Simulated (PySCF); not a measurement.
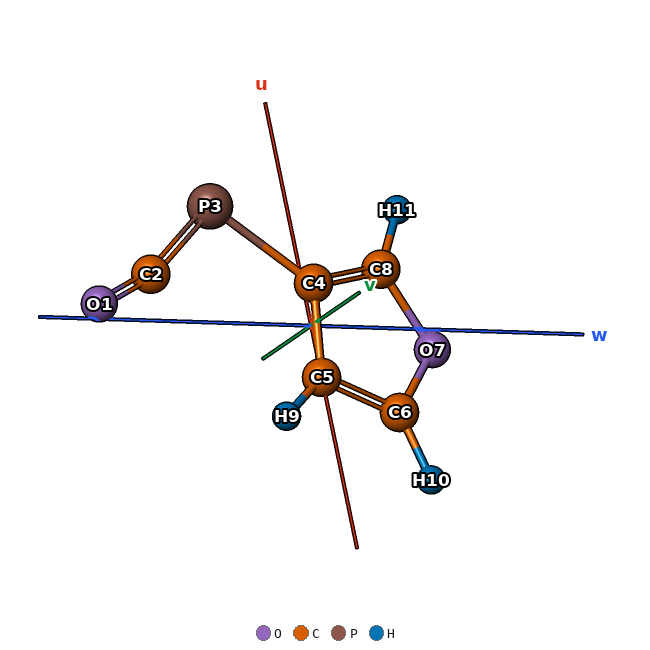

The lines u, v and w are the principal axes of the static dipole polarisability. Geometry: a distorted geometry made from a computed GFN2-xTB structure, not a minimum. Method: PBE0/def2-SVPD (PySCF 2.14.0).

**Along which axis is the molecule most polarisable, and along which least?**

Most along w (close to the long direction O1···O7), least along v.

**Give the three principal values.**

u 90.7, v 54.6, w 118.6 bohr³; mean 88.0, anisotropy 55.6 bohr³.

The TDDFT PBE0/def2-SVPD run behind this (11 atoms in its input) took 14 s on one thread of AMD EPYC 9R14, with a peak memory of 0.92 GiB. The host was shared, so the time is rough.
